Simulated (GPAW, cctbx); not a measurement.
# SrBeSbI: deformation density and structure factors from DFT

Question: by how much does bonding change the X-ray structure factors of SrBeSbI, how firmly does DFT give the change, and what does a routine refinement make of it?

The start was made by putting kin elements into a known structure type; the compound need not exist, or be stable, in this form. All numbers below are calculated.

## Step 1: Relax the structure

The density hangs on the geometry, so cell and atoms are relaxed first, with the symmetry held. The cutoff is set higher than for the density because stress converges slowly with plane waves.

Settings: GPAW 26.7.0, PBE, 570 eV, 4×4×2 k-points (along the axes of the calculation cell), Fermi–Dirac width 0.1 eV, BFGS to 0.03 eV/Å.

```text
cell
1.0
     5.261000000    0.000000000    0.000000000
     0.000000000    5.261000000    0.000000000
     0.000000000    0.000000000   11.250000000
I Sb Sr Be
2 2 2 2
Direct
0.000000000 0.000000000 0.000000000
0.500000000 0.500000000 0.000000000
0.500000000 0.000000000 0.686200000
0.000000000 0.500000000 0.313800000
0.500000000 0.000000000 0.140100000
0.000000000 0.500000000 0.859900000
0.000000000 0.000000000 0.500000000
0.500000000 0.500000000 0.500000000
```

```console
$ OMP_NUM_THREADS=1 mpirun -n 4 gpaw python run.py > gpaw.log
```

```text
BFGS:    0      -21.522987        2.467699
BFGS:    1      -21.781887        2.335050
BFGS:    2      -22.800048        1.777563
BFGS:    3      -23.673015        1.414225
...
BFGS:   24      -26.960677        0.053525
BFGS:   25      -26.962065        0.042899
BFGS:   26      -26.963462        0.022076
cell  4.9755 4.9755 9.4560  90.00 90.00 90.00
volume 234.091 A^3, largest force 0.026 eV/A, largest stress 0.09 GPa
```

The cell moved far, while the k-mesh and basis were chosen for the start, so the final shape may be somewhat biased.

After 26 steps the volume has changed by -24.8 % and the energy by -5.440 eV; the largest stress left is 0.09 GPa. It took 11 min on 4 cores of Arm Neoverse V2 (shared host), peak memory 1.6 GiB.

Relaxed structure: P4/nmm (no. 129, origin choice 1), a = 4.9755 Å, b = 4.9755 Å, c = 9.4560 Å, α = 90.00°, β = 90.00°, γ = 90.00°.

```
atom  mult.    x  y       z
  I1      2    0  0       0
 Sb1      2  1/2  0  0.6047
 Sr1      2  1/2  0  0.2298
 Be1      2    0  0     1/2
```

## Step 2: Density and charge transfer

X-rays see the whole electron density, so the PAW density is rebuilt with its core regions. Subtracting spherical free atoms from the same code cancels the cores and leaves the deformation density Δρ, the part due to bonding.

Settings: PBE, 450 eV, 5×5×3 k-points (along the axes of the calculation cell), Fermi–Dirac width 0.1 eV; primitive cell of 8 atoms.

```console
$ OMP_NUM_THREADS=1 mpirun -n 4 gpaw python run.py > gpaw.log
```

```text
|iter:   1|       0s |  -26.823294 | +0.25 |       |
|iter:   2|       1s |  -26.875879 | -1.08 | -1.39 |
|iter:   3|       2s |  -26.775544 | -1.92 | -1.45 |
...
|iter:  10|       9s |  -26.769888c| -6.73 | -4.74c|
|iter:  11|      10s |  -26.769887c| -7.32 | -5.48c|
|iter:  12|      11s |  -26.769887c| -7.75c| -6.06c|
```

```text
grid (50, 50, 96)  electrons 292.000  moved by bonding 1.239 e
deformation density beyond 0.5 A of the nuclei: max 0.048, min -0.055 e/A^3
atom        x       y       z   Voronoi charge  moment
I 1    0.0000  0.0000  0.0000     -0.083       0.00
I 2    0.5000  0.5000  0.0000     -0.083       0.00
Sb3    0.5000  0.0000  0.6047     -0.132       0.00
Sb4    0.0000  0.5000  0.3953     -0.132       0.00
Sr5    0.5000  0.0000  0.2298      0.205       0.00
Sr6    0.0000  0.5000  0.7702      0.205       0.00
Be7    0.0000  0.0000  0.5000      0.011       0.00
Be8    0.5000  0.5000  0.5000      0.011       0.00
mean inner potential of superposed free atoms 15.175 V
total magnetic moment 0.000 muB
```

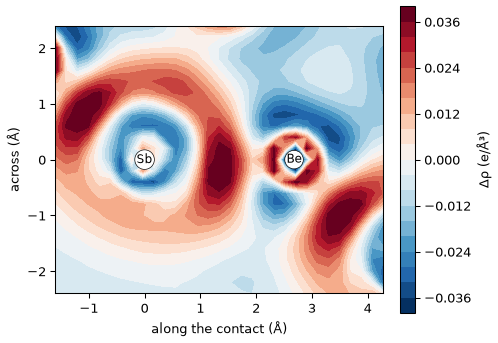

Deformation density in a plane through the shortest contact of the Sb atom at the origin; red gains electrons, blue loses them.

Sb gains most (-0.13 e) and Sr loses most (+0.20 e), which isn't the order of electronegativity: valence and coordination count too, and Voronoi cells cut space at the midplane whatever the atoms' sizes. Such charges fall far short of formal ones, since overlapping free atoms already put density on their neighbours. Along the shortest contact from the Sb atom at the map's origin, Sb–Be at 2.68 Å, Δρ is +0.04 e/Å³ at the midpoint: little piles up between the atoms. At the midpoints of other shortest contacts it is +0.02 (I–Sr, 3.30 Å) e/Å³. Point values carry grid noise of about 0.01 e/Å³. The run needed 12 iterations, 17 s.

## Step 3: Structure factors

The Fourier components of Δρ, added to those of the free atoms, give the static X-ray structure factors; the Mott–Bethe relation turns them into the Fourier components V of the potential that fast electrons feel.

```text
static structure factors of the conventional cell: F in electrons, V (Mott-Bethe) in volts
   h  k  l      d  |F| table  |F| free   |F| DFT   change   |V| free  |V| DFT  change %
   0  0  1  9.4560    26.720    26.723    26.669   -0.053     0.349    0.443     26.8
   0  0  2  4.7280    60.958    60.904    61.405    0.502     2.285    2.065     -9.6
   1  0  1  4.4032    10.312    10.427    10.379   -0.048     0.978    0.997      1.9
   1  1  0  3.5182    56.543    56.559    56.591    0.032     1.804    1.796     -0.4
   1  0  2  3.4274   102.028   102.079   102.278    0.199     3.615    3.569     -1.3
   1  1  1  3.2974   147.711   147.744   147.983    0.239     4.542    4.491     -1.1
   0  0  3  3.1520    95.995    96.013    96.037    0.024     2.683    2.679     -0.2
   1  1  2  2.8225   130.776   130.847   131.003    0.156     4.840    4.816     -0.5
   1  0  3  2.6627   133.370   133.374   133.229   -0.146     4.302    4.322      0.5
   2  0  0  2.4878   230.372   230.441   230.431   -0.011     7.460    7.461      0.0
   2  0  1  2.4059    23.095    23.117    23.221    0.104     0.431    0.419     -2.7
   0  0  4  2.3640    68.449    68.478    68.467   -0.012     2.503    2.504      0.1
   1  1  3  2.3476    69.391    69.415    69.466    0.051     1.811    1.805     -0.3
   2  0  2  2.2016    49.151    49.252    49.019   -0.233     1.601    1.623      1.4
```

The largest X-ray change is +0.50 e on 002, 0.8 % of |F|. For electrons V goes as (Z − F)/g², so a change of F counts against Z − F, which is small at low angle and wherever the atoms' terms cancel: |V| of 001 moves by +26.8 % (0.35 to 0.44 V) against -0.2 % in |F|. The last three rows still change by up to 0.23 e; the table stops while the angles are still low. The tabulated Hartree–Fock atoms differ from the free DFT atoms by up to 0.12 e, so the choice of reference atom matters too.

## Step 4: How cheap can the run be?

Cutoff and k-mesh: one is changed at a time, to find what the result needs.

```csv
run,ΔF 002 (e),ΔF 111 (e),ΔF 102 (e),q(Sb) (e),moved (e),time
450 eV 5×5×3,+0.502,+0.239,+0.199,-0.132,1.239,17 s
250 eV 5×5×3,+0.500,+0.236,+0.194,-0.133,1.323,9 s
350 eV 5×5×3,+0.501,+0.237,+0.197,-0.130,1.256,14 s
750 eV 5×5×3,+0.502,+0.239,+0.199,-0.133,1.246,29 s
450 eV 2×2×1,+0.554,+0.207,+0.154,-0.106,1.205,8.3 s
450 eV 3×3×2,+0.511,+0.197,+0.195,-0.115,1.217,11 s
```

Within 0.01 e of the base on all three: 250 eV 5×5×3, 350 eV 5×5×3 and 750 eV 5×5×3. The largest error, 0.052 e, comes with 450 eV 2×2×1. Times are from shared hosts.

## Step 5: What a spherical-atom refinement makes of it

Routine crystallography fits spherical atoms. To see the bias, intensities are simulated from tabulated atoms plus the DFT change ΔF, so that bonding alone can misfit (10514 reflections of the full sphere, merged to the counts below, to 0.45 Å, 1 % proportional noise plus counting noise, assumed isotropic U as listed, Δρ smeared by the mean U) and refined with cctbx over different ranges.

| range | data | R1 | GooF | U I1 (true 0.0074) | U Sb1 (true 0.0075) | U Sr1 (true 0.0084) | U Be1 (true 0.0153) | largest shift (Å) | Δρ max, min (e/Å³) |
| --- | --- | --- | --- | --- | --- | --- | --- | --- | --- |
| all data | 834 | 0.0044 | 0.95 | 0.0074 | 0.0075 | 0.0084 | 0.0156 | 0.0001 | 0.46, -0.26 |
| low resolution, d > 0.84 | 152 | 0.0030 | 0.94 | 0.0073 | 0.0074 | 0.0084 | 0.0146 | 0.0002 | 0.14, -0.10 |
| high order, d < 0.75 | 624 | 0.0054 | 0.96 | 0.0074 | 0.0075 | 0.0084 | 0.0157 | 0.0001 | 0.36, -0.30 |
| occupancies free, d > 0.7 | 248 | 0.0032 | 0.91 | 0.0074 | 0.0075 | 0.0084 | 0.0161 | 0.0001 | 0.15, -0.13 |

With all data GooF is 0.95, so at this noise the bonding hardly shows; the top residual peak lies 2.32 Å from Sr and 2.49 Å from I. No U is off by more than 3 s.u. at low resolution. With I1 held at 1 and the scale free, the other occupancies refine to Sb1 1.000(0.001), Sr1 0.999(0.001) and Be1 1.015(0.013), within three s.u. of full.

## Step 6: Answer

Bonding moves 1.24 e in the primitive cell of SrBeSbI and changes the structure factors of the conventional cell in the table above by at most 0.50 e (002, 0.8 %). The shortest bond, Sb–Be, has Δρ = +0.04 e/Å³ at its midpoint. Within 0.01 e of the base on all three: 250 eV 5×5×3, 350 eV 5×5×3 and 750 eV 5×5×3. The largest error, 0.052 e, comes with 450 eV 2×2×1. With all data GooF is 0.95, so at this noise the bonding hardly shows. Limits: static density, frozen cores, no spin–orbit coupling.

[Outputs are excerpts: Python notices, other lines and further rows are left out; steps that failed or that the build refused (PBEsol, TPSS) are not shown.]

[Logs are printed without paths, hosts, clocks, repeated set-up lines and the standing remarks that a program may print on its own settings, such as how far it seeks lower states.]
